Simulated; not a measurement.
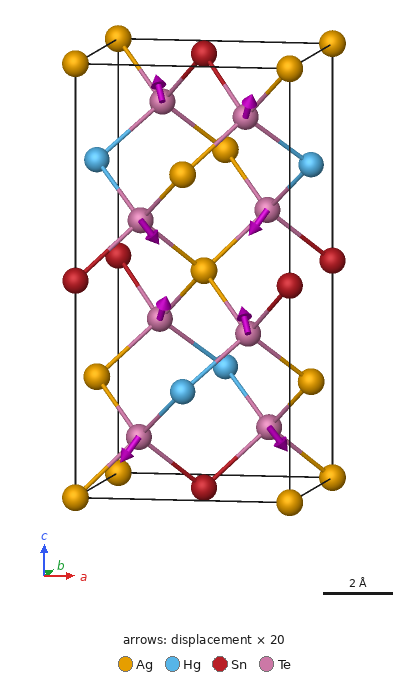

A relaxation of a crystal of Ag2SnHgTe4 (built on the kesterite type). The starting structure is drawn; purple arrows show the displacements (the part carried along by the change of the cell is left out), magnified 20 times.

The picture is a ball-and-stick view of the conventional cell (2 times the calculation's cell), seen slightly off an axis. Lengths and directions refer to the drawn axes.

Level of theory: DFT, PBEsol, plane waves, PAW.

Input file:
```yaml
crystal:
  lattice:
    - [-3.197885406, 3.197885406, 6.395770812]
    - [3.197885406, -3.197885406, 6.395770812]
    - [3.197885406, 3.197885406, -6.395770812]
  atoms:
    - { symbol: Ag, position: [0.0, 0.0, 0.0] }
    - { symbol: Ag, position: [0.75, 0.25, 0.5] }
    - { symbol: Hg, position: [0.25, 0.75, 0.5] }
    - { symbol: Sn, position: [0.5, 0.5, 0.0] }
    - { symbol: Te, position: [0.117, 0.617, 0.99] }
    - { symbol: Te, position: [0.383, 0.373, 0.5] }
    - { symbol: Te, position: [0.627, 0.127, 0.01] }
    - { symbol: Te, position: [0.873, 0.883, 0.5] }
kpoints:
  mp_grid: { grid: [6, 6, 6] }
hamiltonian:
  xc: pbesol
scf:
  occupations: { method: fermi_dirac, width: 0.03 }
relax:
  f_tol: 0.01
  cell: {}
  max_steps: 120
```

Launched with:
```bash
dft run input.yaml --threads 4 --pin off --max-ram 4608MiB --backend cpu --events-out ev --progress --plain --runs-dir out
```

Q: Which element moves most?

A: Tellurium: up to 0.047 Å, against 0.000 Å for silver.

Q: What happened in the run?

A: The largest moves relative to the cell, 0.047 Å, are those of Te5, Te6, Te7 and Te8. Te7 goes along [−2 3 2]. Ag and Sn and Hg stay in place. The drawn cell changes as follows: a = b 6.396 → 6.417 Å (+0.3 %), c 12.792 → 12.778 Å (−0.1 %); the volume changes by +0.6 %. Near-neighbour distances that change, for instance: Ag1–Te5 2.792 → 2.753 Å, Hg3–Te5 2.785 → 2.817 Å, Ag2–Te5 2.710 → 2.731 Å, Sn4–Te5 2.792 → 2.799 Å. Bond angles that change, for instance: Te5–Sn4–Te7 108.2° → 110.3°. The space group stays I-4 (No. 82). After 2 accepted moves (4 points after the start) the energy has fallen by 4.2 meV per atom. Largest force component: 0.27 eV/Å at the start, 0.0036 eV/Å at the end. The pressure goes from 0.35 to −0.01 GPa. The line search rejected the trial step at point 1 of the run. At 1 point the geometry stayed and the basis and grid were re-selected for the new cell (energy shift of less than 0.05 meV per atom at most each time).

Timing: the PBEsol relaxation behind this (8 atoms in its input) took 74 s of wall time on 4 threads of Arm Neoverse V2, with a peak memory of 1.1 GiB. The host was shared with other jobs. The program was a development build.
